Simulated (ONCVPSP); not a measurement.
**Aluminium: generating and testing an ONCV potential**

Do these settings give a usable potential? It is generated, then checked for transferability, scattering, ghosts and hardness.

The numbers are computed with ONCVPSP 4.0.1 (PBE, scalar-relativistic, spin-unpolarised reference atom).

### Step 1. The atom and the settings

Typed settings, in words:

* element: aluminium (Al, Z = 13)
* type: optimised norm-conserving Vanderbilt (ONCV)
* frozen core: [Ne]
* valence charge: 3
* reference configuration: 3s2 3p1
* partial waves: 3s: rc 1.95 bohr, ncon 4, nbas 7, qcut 2.6 1/bohr, 2 projectors, debl 1.9 Ha; 3p: rc 2.45 bohr, ncon 3, nbas 8, qcut 3.3 1/bohr, 1 projector; d scattering state at 0.45 Ha: rc 2.40 bohr, ncon 4, nbas 7, qcut 3.4 1/bohr, 1 projector
* local potential: polynomial inside 1.75 bohr (lpopt 5, dvloc0 -1 Ha)
* core correction: Teter function, fcfact 3.75, rcfact 1.15

### Step 2. Generation

Al.dat reads:

```
# ATOM AND REFERENCE CONFIGURATION
# atsym  z   nc   nv     iexc    psfile
  Al 13.00    3    2        4      upf
#
#   n    l    f
    1    0    2.00
    2    0    2.00
    2    1    6.00
    3    0    2.00
    3    1    1.00
#
# PSEUDOPOTENTIAL AND OPTIMIZATION
# lmax
    2
#
#   l,   rc,      ep,       ncon, nbas, qcut
    0    1.95    0.00    4    7    2.60
    1    2.45    0.00    3    8    3.30
    2    2.40    0.45    4    7    3.40
#
# LOCAL POTENTIAL
# lloc, lpopt,  rc(5),   dvloc0
    4    5    1.75   -1.00
#
# VANDERBILT-KLEINMAN-BYLANDER PROJECTORs
# l, nproj, debl
    0    2    1.90
    1    1    2.10
    2    1    1.20
#
# MODEL CORE CHARGE
# icmod, fcfact, rcfact
    3    3.75    1.15
#
# LOG DERIVATIVE ANALYSIS
# epsh1, epsh2, depsh
   -2.00    5.00    0.02
#
# OUTPUT GRID
# rlmax, drl
    6.00    0.01
#
# TEST CONFIGURATIONS
# ncnf
    4
# nvcnf
#   n    l    f
    2
    3    0    2.00
    3    1    0.00
#
    2
    3    0    1.00
    3    1    0.00
#
    2
    3    0    2.00
    3    1    0.50
#
    2
    3    0    1.00
    3    1    2.00
#
```

The run is started by

```sh
$ oncvpsp.x < Al.dat > Al.out
```

The output, Al.out (without the consistency checks and plot data):

```text
ONCVPSP  (Optimized Norm-Conservinng Vanderbilt PSeudopotential)
scalar-relativistic version 4.0.1

#   n    l    f        energy (Ha)
    1    0    2.00    -5.5533531E+01
    2    0    2.00    -3.9749958E+00
    2    1    6.00    -2.5593353E+00
    3    0    2.00    -2.8491419E-01
    3    1    1.00    -9.9667823E-02

Reference configufation results
  iterations    25
  all-electron total energy (Ha)   -2.42684666D+02

Begin loop to  construct optimized pseudo wave functions
and semi-local pseudopoentials for all angular momenta

   Wellstate for l =  0  n =  5
     eigenvalue =   1.6151
     asymptotic potential =   2.1151
     half-point radius =  4.4264

Calculating optimized projector #   1

 for l=   0

    Fraction of norm inside rc  0.304996
    Optimizing pswf for qcut=   2.61 a_B^-1,  ecut=   3.39 Ha
    Residual kinetic energy error=  7.52D-03 Ha

    Energy error per electron        Cutoff
         Ha          eV             Ha
         0.01000     0.27211        3.07
         0.00100     0.02721       11.88
         0.00010     0.00272       28.24
         0.00001     0.00027       33.30

Calculating optimized projector #   2

 for l=   0

    Fraction of norm inside rc  0.124796
    Optimizing pswf for qcut=   2.61 a_B^-1,  ecut=   3.39 Ha
    Residual kinetic energy error=  8.27D-02 Ha

    Energy error per electron        Cutoff
         Ha          eV             Ha
         0.01000     0.27211        5.48
         0.00100     0.02721       14.46
         0.00010     0.00272       29.01
         0.00001     0.00027       45.14

Calculating optimized projector #   1

 for l=   1

    Fraction of norm inside rc  0.283586
    Optimizing pswf for qcut=   3.30 a_B^-1,  ecut=   5.45 Ha
    Residual kinetic energy error=  1.18D-05 Ha

    Energy error per electron        Cutoff
         Ha          eV             Ha
         0.01000     0.27211        1.27
         0.00100     0.02721        2.01
         0.00010     0.00272        2.76
         0.00001     0.00027        5.82

   Wellstate for l =  2  n =  4
     eigenvalue =   0.4500
     asymptotic potential =   0.9500
     half-point radius =  7.6579

Calculating optimized projector #   1

 for l=   2

    Fraction of norm inside rc  0.198149
    Optimizing pswf for qcut=   3.40 a_B^-1,  ecut=   5.77 Ha
    Residual kinetic energy error=  2.22D-03 Ha

    Energy error per electron        Cutoff
         Ha          eV             Ha
         0.01000     0.27211        3.95
         0.00100     0.02721        7.30
         0.00010     0.00272       25.57
         0.00001     0.00027       30.73

Construct Vanderbilt / Kleinmman-Bylander projectors

B matrix Hermiticity error, ll=   0
   1   2   -6.3907E-05

  Orthonormal projector coefficients  4.2531E+00  8.9322E-01

Model core correction analysis
  based on d2Exc/dn_idn_j

d2excae - all-electron derivatives

   -3.680580D-02   -2.766072D-02
   -2.765875D-02   -2.849600D-02

d2excps - pseudofunction derivatives with no core correction

   -3.997237D-02   -2.871813D-02
   -2.871975D-02   -2.876700D-02

rms 2nd derivative error    1.756731E-03

rmatch, rhocmatch    1.4115    0.3298

Teter function model core charge with specified parameters

d2excps - pseudofunction derivatives with core correction

   -3.835859D-02   -2.820213D-02
   -2.820452D-02   -2.858323D-02

rms 2nd derivative error    8.674328E-04

Pseudoatom total energy   -1.945003

Diagnostic tests using Vanderbilt-Kleinman-Bylander pseudopotentials
  1 or more projectors used as specified by nproj input data

   l    rcore       rmatch      e in        delta e   norm test  slope test

   0   1.9614070   2.0209595  -0.2849142  -0.0000008   1.0000154   0.9999829
   0   1.9614070   2.0209595   1.6150858   0.0000002   1.0001555   1.0001555

   1   2.4620166   2.5367688  -0.0996678   0.0000067   1.0000213   0.9992638

   2   2.4038040   2.4767887   0.4500000   0.0000027   1.0000020   1.0000020

 Testing for bound ghosts
   n   l    E NL Schr. Eq   E Basis Diag.   E Cutoff

   1   0       -0.284915       -0.277755     48.44

   2   1       -0.099661       -0.091347     36.39

 Testing for highly-localized positive-energy ghosts
       l    <radius>/rc     E Basis Diag.   E Cutoff

       0        0.910182        4.782685     48.44  WARNING - GHOST(+)

Test configuration 0

   n   l     f        eae           eps        diff
   1   0  2.0000  -55.53353116
   2   0  2.0000   -3.97499583
   2   1  6.0000   -2.55933530
   3   0  2.0000   -0.28491419   -0.28491499   -8.06D-07
   3   1  1.0000   -0.09966782   -0.09966116    6.66D-06

    Total energies and differences
      AE_ref= -2.42684666D+02  AE_tst= -2.42684666D+02  dif=  0.00D+00
      PS_ref= -1.94500260D+00  PS_tst= -1.94500260D+00  dif=  8.88D-16
      PSP excitation error= -8.88D-16

Test configuration 1

   n   l     f        eae           eps        diff
   1   0  2.0000  -55.84548693
   2   0  2.0000   -4.28139008
   2   1  6.0000   -2.86614977
   3   0  2.0000   -0.54427607   -0.54444204   -1.66D-04

    Total energies and differences
      AE_ref= -2.42684666D+02  AE_tst= -2.42472946D+02  dif=  2.12D-01
      PS_ref= -1.94500260D+00  PS_tst= -1.73319720D+00  dif=  2.12D-01
      PSP excitation error= -8.46D-05

Test configuration 2

   n   l     f        eae           eps        diff
   1   0  2.0000  -56.31071886
   2   0  2.0000   -4.73212529
   2   1  6.0000   -3.31704612
   3   0  1.0000   -0.87271849   -0.86976567    2.95D-03

    Total energies and differences
      AE_ref= -2.42684666D+02  AE_tst= -2.41766424D+02  dif=  9.18D-01
      PS_ref= -1.94500260D+00  PS_tst= -1.02727019D+00  dif=  9.18D-01
      PSP excitation error=  5.10D-04

Test configuration 3

   n   l     f        eae           eps        diff
   1   0  2.0000  -55.67649395
   2   0  2.0000   -4.11605573
   2   1  6.0000   -2.70055887
   3   0  2.0000   -0.40769662   -0.40773265   -3.60D-05
   3   1  0.5000   -0.20951108   -0.20956471   -5.36D-05

    Total energies and differences
      AE_ref= -2.42684666D+02  AE_tst= -2.42608023D+02  dif=  7.66D-02
      PS_ref= -1.94500260D+00  PS_tst= -1.86834825D+00  dif=  7.67D-02
      PSP excitation error= -1.06D-05

Test configuration 4

   n   l     f        eae           eps        diff
   1   0  2.0000  -55.60231378
   2   0  2.0000   -4.04183156
   2   1  6.0000   -2.62575839
   3   0  1.0000   -0.31508232   -0.31478404    2.98D-04
   3   1  2.0000   -0.12285761   -0.12276714    9.05D-05

    Total energies and differences
      AE_ref= -2.42684666D+02  AE_tst= -2.42495805D+02  dif=  1.89D-01
      PS_ref= -1.94500260D+00  PS_tst= -1.75621474D+00  dif=  1.89D-01
      PSP excitation error=  7.37D-05
```

Wall time 3.2 s (1 thread, shared host).

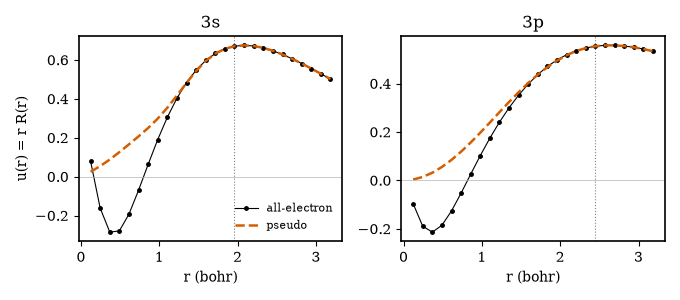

All-electron and pseudo partial waves (3s, 3p), with the matching radii dotted. The curves join 26 sampled radii.

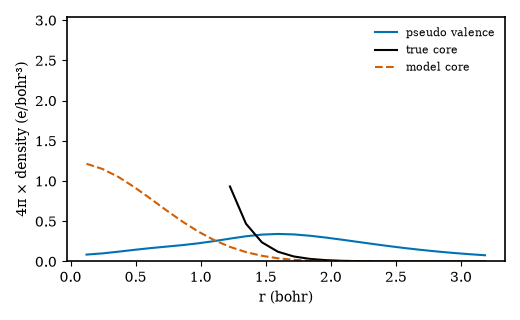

Valence density, true core and model core. The true core is left out near the nucleus, where the program caps it.

### Step 3. The configuration tests of the same run

The tests as a table, with energies relative to 3s2 3p1.

```tsv
valence configuration	charge	ΔE all-electron (eV)	error AE − PS (meV)
3s2 3p0	+1	5.761	-2.3
3s1 3p0	+2	24.987	+14
3s2 3p0.5	+0.5	2.086	-0.3
3s1 3p2	0	5.139	+2.0
```

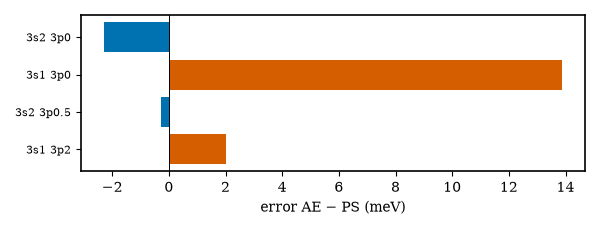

Error of the potential in each test configuration.

### Step 4. Does it scatter like the atom?

Taken from the files of the generation run. The phase is arctan(r·R′/R) of the radial function R, unwrapped, with energies in Ha. A pole is an energy at which the radial function vanishes at the test radius. The pseudo phase is shifted by a multiple of π to meet the all-electron one at the reference energy. Levels narrower than the energy grid can be missing from the poles. The last column is the largest difference on the grid between −0.5 and +0.5 Ha.

```tsv
channel	radius (bohr)	reference (Ha)	poles AE	poles PS	window around the reference with phases within 0.05 rad (Ha)	largest difference near zero (rad)
s	1.99	-0.28	1.55	1.55, 4.67	below 3.2	0.000
p	2.49	-0.10	0.90, 4.60	0.83, 3.35	below 1.1	0.006
d	2.43	0.45	1.33, 4.53	1.38	below 1.8	0.004
```

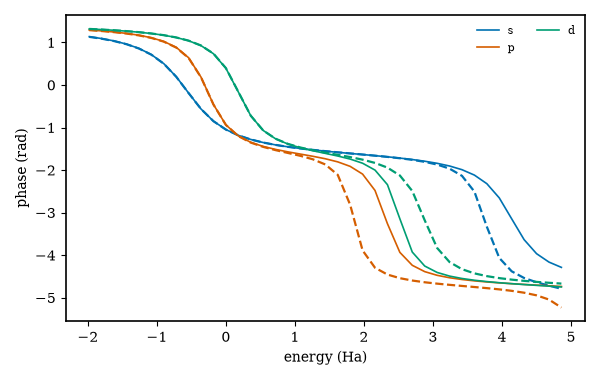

All-electron (solid) and pseudo (dashed) phases against energy.

### Step 5. Convergence and ghost test

From the same output: the cutoffs (Ha) at which the residual kinetic energy of the hardest occupied pseudo-wave falls to 1 and 0.1 mHa per electron are 12 Ha and 28 Ha.

The program's own ghost test: no bound ghost flagged; GHOST(+) flagged for s at 130.1 eV.

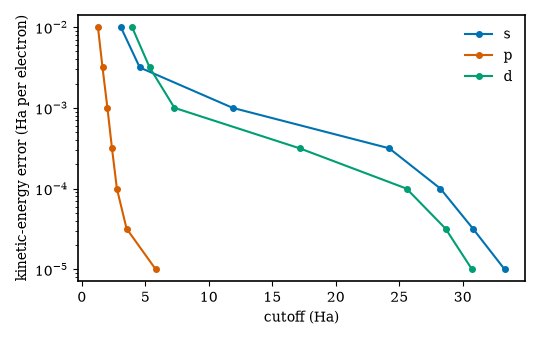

Convergence profile of the first projector's wave in each channel.

### Step 6. Outcome

| quantity | value |
| --- | --- |
| cutoffs for 1 and 0.1 mHa per electron, occupied waves | 12 Ha and 28 Ha |
| bound ghosts | none found |
| GHOST(+) flags | s at 130 eV |
| largest test error (AE − PS) | +14 meV, for 3s1 3p0 |
| largest phase difference near zero energy, channels read | 0.006 rad |
| rms error of d²Exc/dn², without and with the model core | 1.76 and 0.87 mHa |

What this shows: The worst unpolarised test, 3s1 3p0, is off by 14 meV on 25.0 eV; by total energies transferability rates as good. The potential is soft on the atom at that tolerance: the looser tolerance needs 12 Ha. At the looser tolerance the 3s wave is the slowest; 3p needs 2 Ha. It is free of bound ghosts as far as tested. Near zero energy the phases of the channels with partial waves agree within 0.006 rad. The program also flags highly localised states, GHOST(+) (s). All of this concerns the isolated atom, not yet a solid.
